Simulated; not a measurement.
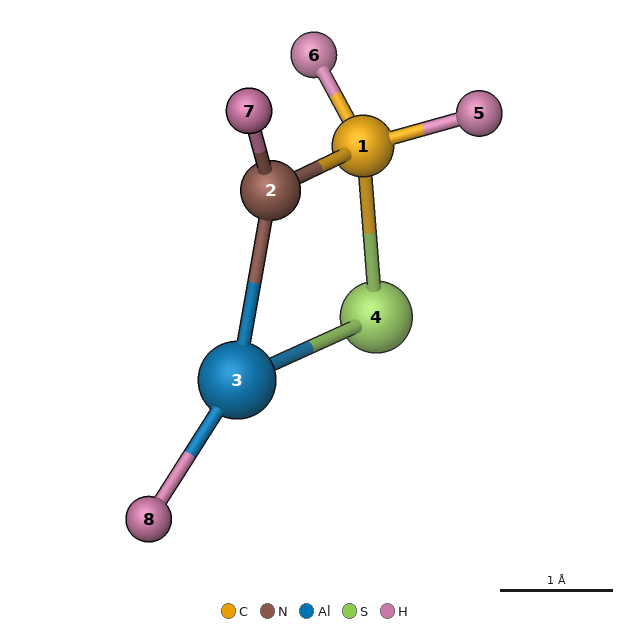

The view is orthographic, and the bar gives the scale. Computed geometry: PBE-D4/def2-SVP optimisation. No frequency run is at hand to confirm it as a minimum.

Reconstruct the coordinates (Å) as seen: x to the right, y up, z towards the viewer, origin at the mean of the atomic positions.

```xyz
8
CH4AlNS
C    0.52   0.74  -0.43
N   -0.31   0.35   0.70
Al  -0.60  -1.35   0.22
S    0.64  -0.79  -1.51
H    1.56   1.03  -0.15
H    0.08   1.56  -1.05
H   -0.50   1.06   1.41
H   -1.39  -2.59   0.81
```

Run time: the run behind this (8 atoms in its input) took 17 s of wall time on 2 threads of Intel Xeon 6975P-C. The host was shared, so the time is rough. The program was a development build.
